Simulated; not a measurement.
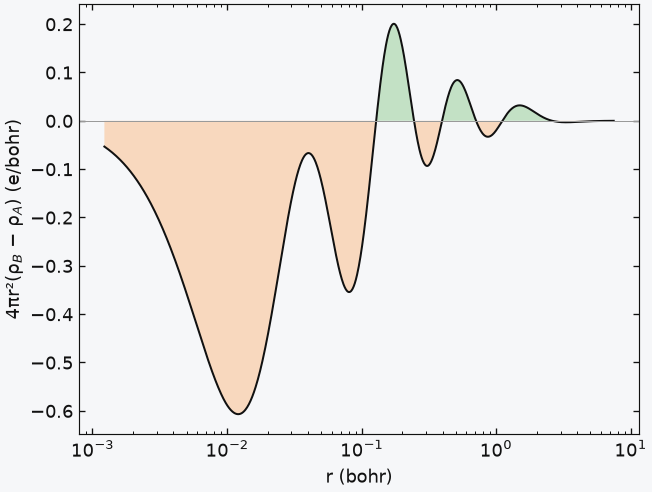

The Nb⁺ ion in [Kr] 4d4 (open shells shared over both j by 2j + 1) was computed with two values of the speed of light (atomic units): c = 205.554; c = 274.072. The calculation used the in-house radial solver at this level: Dirac Kohn-Sham, BLYP, spin-unpolarised, spherical densities, point nucleus.

The plot shows the radial density of run B less that of run A; on the logarithmic r axis, areas aren't charges.

Assign A and B and describe the change of the density.

Answer. A is c = 205.554; B is c = 274.072. B holds 0.055 electrons more than A where the difference is positive (most at r = 0.17 bohr) and 0.055 electrons fewer where it is negative (most at r = 0.012 bohr), with no net change.

Time and hardware: of two timed runs behind this, the shorter took 0.16 s of wall time and the longer 0.17 s, on one thread (processor not recorded).
